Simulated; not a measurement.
# CH9BN2Si: molecular dynamics, part 3 of 3

The plan is to follow the molecule's vibrations and see whether its bonds hold. The start is relaxed first. Runs: 266 steps of 1 fs under a Langevin thermostat at 300 K; 266 steps of 0.5 fs under a Nosé-Hoover thermostat at 700 K; 266 steps of 0.5 fs under a Nosé-Hoover thermostat at 500 K. SMILES of the start: BCN[SiH2]N.

RHF/STO-3G. The steps go on from the part before.

## Step 15: Frames and traces

The trajectory, every 14 steps (energies from step 0):

```tsv
time (fs)	T (K)	potential energy change (meV/atom)	conserved energy change (meV/atom)
0.0	500	0.0	0.00
7.0	201	33.5	0.36
14.0	267	26.2	0.19
21.0	291	23.9	0.24
28.0	271	26.5	0.13
35.0	204	34.6	0.32
42.0	287	26.0	0.20
49.0	247	31.4	0.29
56.0	253	31.7	0.14
63.0	233	35.0	0.29
70.0	295	29.4	0.26
77.0	270	34.0	0.27
84.0	308	31.1	0.19
91.0	282	35.8	0.28
98.0	278	38.2	0.31
105.0	312	35.8	0.27
112.0	303	38.4	0.26
119.0	333	37.0	0.29
126.0	329	39.0	0.35
133.0	310	42.3	0.29
```

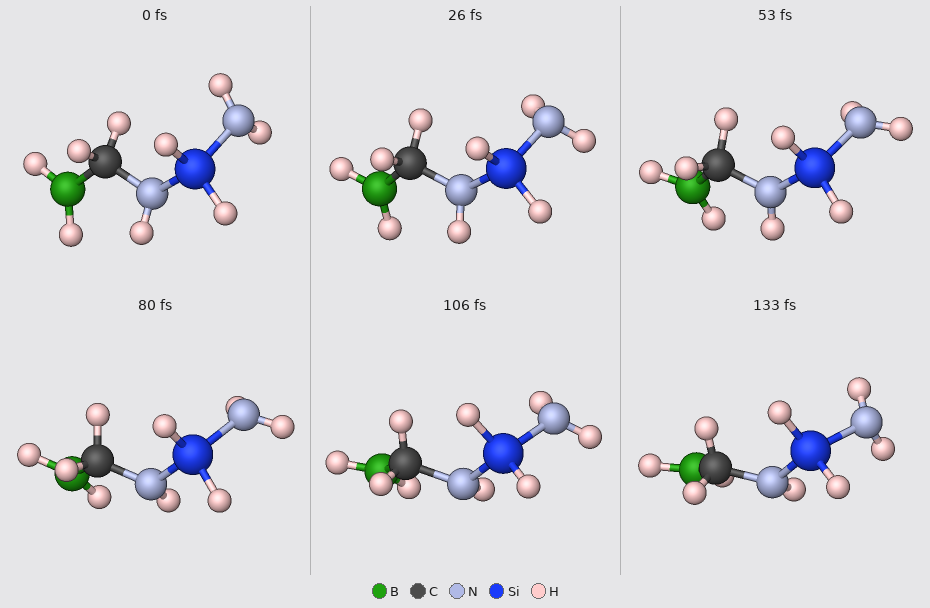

The system at six times, viewed from a chosen angle. Sticks join atoms within a bonding distance in each frame.

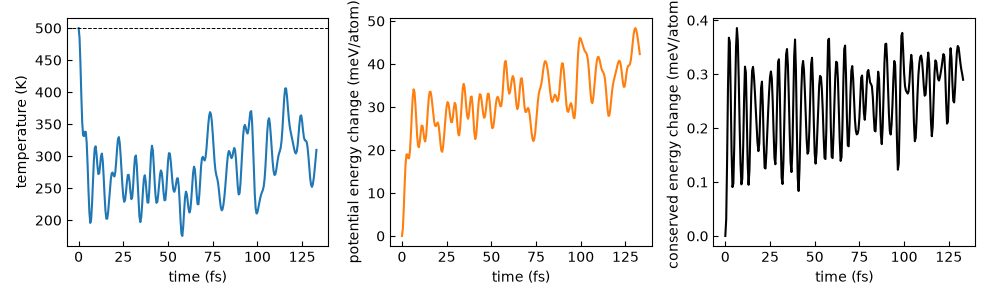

Traces against time; each panel has its own scale. The dashed line is the set temperature.

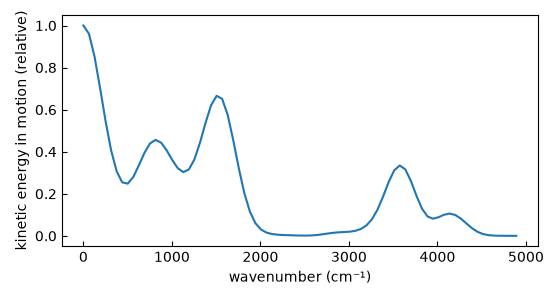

Power spectrum of the mass-weighted velocities; a run of 133 fs resolves no finer than about 500 cm⁻¹.

Maxima of the velocity power spectrum (cm⁻¹, relative height; resolution about 500 cm⁻¹): 820 (46), 1500 (67), 3570 (33).

## Step 16: Frames from the trajectory

Extended XYZ, with forces in eV/Å:

```xyz
14
time_fs=19.0 T=274 dE=0.3578
B    -0.121    1.351    2.249    0.932   -0.727   -0.782
C     0.228    0.956    0.723    0.996    1.019    0.880
N     0.165   -0.462    0.398    0.722   -2.328    0.770
Si    0.473   -1.168   -1.217   -0.236    0.470    1.002
N    -1.002   -1.022   -2.162   -0.638   -0.877    0.394
H    -0.197    0.462    3.024   -0.217    0.863   -0.101
H    -0.146    2.496    2.528   -0.240   -0.674    0.097
H    -0.438    1.513    0.108   -0.895    0.640   -0.998
H     1.230    1.377    0.496   -0.384    0.070    0.255
H     0.700   -0.931    1.165   -0.704   -0.005   -1.121
H     1.486   -0.414   -1.863    0.185    0.034   -0.185
H     0.863   -2.543   -1.101   -0.090    0.363    0.154
H    -1.683   -1.811   -2.022    1.039    0.885   -0.052
H    -1.485   -0.209   -1.771   -0.469    0.266   -0.312
14
time_fs=38.0 T=243 dE=0.4273
B    -0.160    1.315    2.204    0.346   -0.583   -1.273
C     0.322    0.934    0.719    1.644    0.221    2.097
N     0.208   -0.472    0.367   -0.052    0.842    0.465
Si    0.459   -1.103   -1.194   -0.324   -0.817   -0.391
N    -1.031   -1.050   -2.114   -0.020    1.231    0.068
H    -0.550    0.428    2.881    0.182    0.985    0.121
H    -0.121    2.465    2.441   -0.195   -0.611    0.565
H    -0.289    1.539    0.114   -1.230    1.045   -1.603
H     1.351    1.345    0.569   -0.733   -0.339    0.168
H     0.373   -1.032    1.189    0.128   -0.685   -0.032
H     1.555   -0.541   -1.935   -0.418    0.234    0.304
H     0.750   -2.471   -0.957    0.123   -0.242   -0.229
H    -1.393   -1.970   -2.297   -0.515   -0.713   -0.171
H    -1.825   -0.465   -1.784    1.064   -0.568   -0.089
14
time_fs=57.0 T=199 dE=0.5303
B    -0.205    1.313    2.159    0.090   -0.446   -1.325
C     0.407    0.968    0.718    1.323   -2.140    3.158
N     0.252   -0.499    0.400    0.317    2.180    0.170
Si    0.420   -1.102   -1.190    0.942    0.795    0.042
N    -1.036   -1.075   -2.116    0.276   -1.038   -0.624
H    -0.762    0.437    2.715    0.230    0.817    0.304
H    -0.053    2.407    2.528   -0.303   -0.266    0.456
H    -0.042    1.592    0.014   -1.180    1.259   -1.901
H     1.460    1.354    0.803   -0.742   -1.002   -0.544
H     0.081   -1.018    1.246   -0.116   -0.590   -0.026
H     1.269   -0.119   -1.763    0.301   -0.180   -0.316
H     1.033   -2.388   -1.225   -0.186   -0.081    0.017
H    -1.346   -1.972   -2.501    0.035    0.160    0.126
H    -1.821   -0.670   -1.644   -0.987    0.532    0.462
14
time_fs=76.0 T=292 dE=0.4382
B    -0.244    1.362    2.126    0.130   -0.850   -0.452
C     0.479    0.885    0.801    0.903   -0.431    2.133
N     0.274   -0.525    0.396   -0.052    0.891    1.806
Si    0.446   -1.028   -1.214   -1.009   -2.265   -1.301
N    -1.095   -1.148   -2.100    0.746    0.588    0.436
H    -0.962    0.620    2.664   -0.022    0.314    0.244
H    -0.063    2.444    2.492   -0.098    0.103    0.190
H     0.059    1.515    0.082   -0.878    1.768   -1.969
H     1.534    1.259    0.896   -0.814   -1.235   -0.404
H    -0.387   -1.006    1.034    0.774    0.360   -0.840
H     1.358   -0.211   -1.926    0.079    0.309    0.137
H     0.919   -2.387   -1.166    0.133    0.418   -0.180
H    -1.358   -2.077   -2.446    0.154    0.144    0.313
H    -1.898   -0.766   -1.594   -0.045   -0.114   -0.114
14
time_fs=95.0 T=342 dE=0.4247
B    -0.287    1.405    2.124    0.324   -0.662   -0.803
C     0.502    0.853    0.849    1.815   -0.395    2.645
N     0.262   -0.532    0.421    0.203   -0.723   -0.728
Si    0.453   -1.030   -1.279    0.911    1.454    0.570
N    -1.088   -1.178   -2.037   -1.431    0.482    0.433
H    -1.133    0.862    2.680   -0.340   -0.555    0.001
H    -0.003    2.430    2.533    0.329    0.822    0.130
H     0.336    1.535    0.076   -0.422    1.846   -1.873
H     1.587    1.018    1.125   -1.270   -0.482   -0.520
H    -0.658   -0.781    0.764   -0.529   -0.560    0.247
H     1.241   -0.026   -1.942   -0.234   -0.191    0.309
H     1.096   -2.277   -1.492    0.077   -0.190    0.423
H    -1.333   -2.160   -2.129   -0.519   -0.240   -0.158
H    -1.890   -0.707   -1.554    1.087   -0.606   -0.676
14
time_fs=114.0 T=344 dE=0.4834
B    -0.277    1.400    2.063   -0.529   -0.222    0.155
C     0.543    0.803    0.874    2.148   -1.317    1.813
N     0.204   -0.532    0.402   -0.052   -0.961   -1.219
Si    0.474   -0.982   -1.286   -0.768    0.275    1.334
N    -1.114   -1.242   -1.988    1.311   -1.777   -0.532
H    -1.241    0.915    2.435   -0.606   -0.761    0.053
H    -0.078    2.389    2.598    0.869    0.712   -0.023
H     0.515    1.529    0.115   -0.164    1.583   -1.757
H     1.626    0.722    1.133   -0.846    0.852    0.198
H    -0.683   -0.857    0.758   -0.608   -0.054    0.352
H     1.095    0.150   -1.873    0.041    0.012   -0.362
H     1.354   -2.107   -1.328   -0.408   -0.092   -0.351
H    -1.600   -2.150   -1.865    0.636    0.861    0.075
H    -1.751   -0.508   -1.762   -1.024    0.890    0.265
14
time_fs=133.0 T=310 dE=0.5922
B    -0.300    1.350    1.988    0.068    1.624    2.617
C     0.638    0.779    0.915   -0.428   -2.584    0.482
N     0.186   -0.521    0.390   -0.823   -0.615   -0.222
Si    0.431   -0.909   -1.260    0.572   -1.282   -0.987
N    -1.069   -1.337   -1.999   -0.746    1.453   -0.904
H    -1.345    0.947    2.308    0.074   -0.353   -0.595
H     0.035    2.305    2.600   -0.048   -0.414   -0.505
H     0.662    1.546    0.190   -0.044    1.279   -1.759
H     1.679    0.627    1.180    0.208    0.653    0.853
H    -0.721   -0.885    0.746    1.034    0.955    0.115
H     1.075    0.162   -1.937    0.019    0.049    0.021
H     1.100   -2.158   -1.456    0.589    0.418    0.452
H    -1.565   -1.967   -1.393   -0.695   -1.045    0.485
H    -1.727   -0.558   -2.143    0.222   -0.138   -0.053
```

On run 3: Against a set 500 K the second half averages 301 K with a spread of 46 K; 36 meV/atom has gone into potential energy, and a thermostat that acts over some 100 fs has not made it up in 133 fs. The conserved energy strays from its start by at most 0.39 meV/atom, 1.2 % of the mean kinetic energy, which is good for a step of 0.5 fs. No bond forms or breaks.

## Step 17: Results

This closing draws on all 3 parts.

| quantity | value |
| --- | --- |
| relaxation of the start | 11 moves, 0.783 eV lower |
| run 1: length | 266 steps of 1 fs |
| run 1: temperature, first and last step | 279 and 307 K |
| run 1: temperature, second half | mean 275 K, from 146 to 414 K |
| run 1: potential energy, second half | +29 meV/atom from this run's first step |
| run 1: bonds formed or broken | 0 |
| run 2: length | 266 steps of 0.5 fs |
| run 2: temperature, first and last step | 700 and 530 K |
| run 2: temperature, second half | mean 408 K, from 243 to 594 K |
| run 2: potential energy, second half | +52 meV/atom from this run's first step |
| run 2: largest change of the conserved energy | 1.31 meV/atom |
| run 2: bonds formed or broken | 0 |
| run 3: length | 266 steps of 0.5 fs |
| run 3: temperature, first and last step | 500 and 310 K |
| run 3: temperature, second half | mean 301 K, from 210 to 406 K |
| run 3: potential energy, second half | +36 meV/atom from this run's first step |
| run 3: largest change of the conserved energy | 0.39 meV/atom |
| run 3: bonds formed or broken | 0 |

What this shows: Mean temperatures of the second halves: 275 K, 408 K, 301 K. No bond formed or broke in any run. Averages from a run of 133 fs with 14 atoms are rough. The nuclei move classically, without zero-point motion, which matters most for hydrogen. In so small a basis the energies are only a sketch.

Time and hardware: 4 timed runs behind this (inputs of 14 atoms) needed 17 s to 2.9 min of wall time each, on one thread of Arm Neoverse V2. Launch command: `dft run input.yaml --threads 1 --pin off --max-ram 2048MiB --backend cpu --events-out ev --progress --plain --runs-dir out`. The hosts were shared, so the times are rough. The program was a development build.
